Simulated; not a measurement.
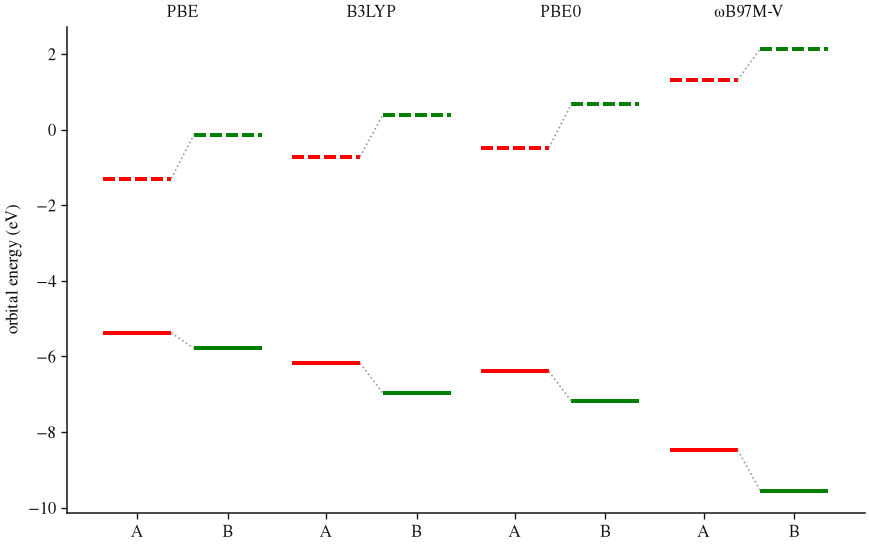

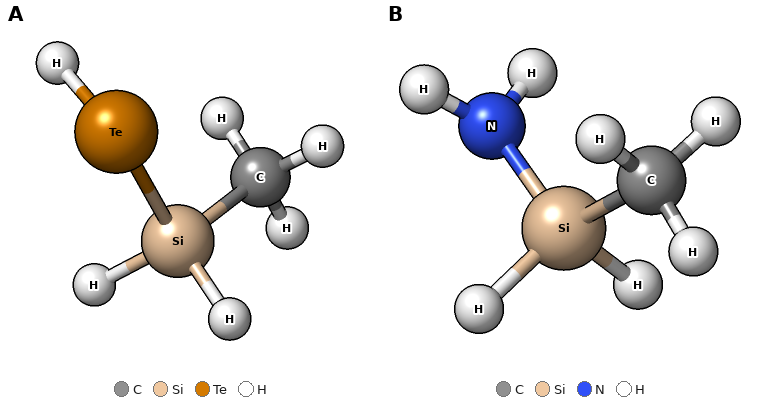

One change: A, CH₆SiTe (SMILES C[SiH2][TeH]), becomes B, CH₇NSi (SMILES C[SiH2]N). TeH on Si is replaced by NH₂. HOMO (solid) and LUMO (dashed) computed in def2-TZVPP at PBE0-D4/def2-TZVP geometries, both minima by their frequencies, gas phase. Empty levels above zero depend strongly on the basis.

What does the change do to HOMO and LUMO?

PBE: the HOMO falls by 0.41 eV, the LUMO rises by 1.16 eV, and the separation goes from 4.08 to 5.65 eV. B3LYP: the HOMO falls by 0.79 eV, the LUMO rises by 1.10 eV, and the separation goes from 5.46 to 7.34 eV. PBE0: the HOMO falls by 0.79 eV, the LUMO rises by 1.17 eV, and the separation goes from 5.91 to 7.88 eV. ωB97M-V: the HOMO falls by 1.07 eV, the LUMO rises by 0.83 eV, and the separation goes from 9.79 to 11.69 eV.

Do the functionals agree on the effect?

They agree on the direction for both levels; the HOMO shift lies between −1.07 and −0.41 eV and the LUMO shift between 0.83 and 1.17 eV, while the separations themselves differ by up to 6.0 eV between functionals.

Caveats: core potentials past krypton; spin-orbit coupling is left out, and with Te it can shift these values.
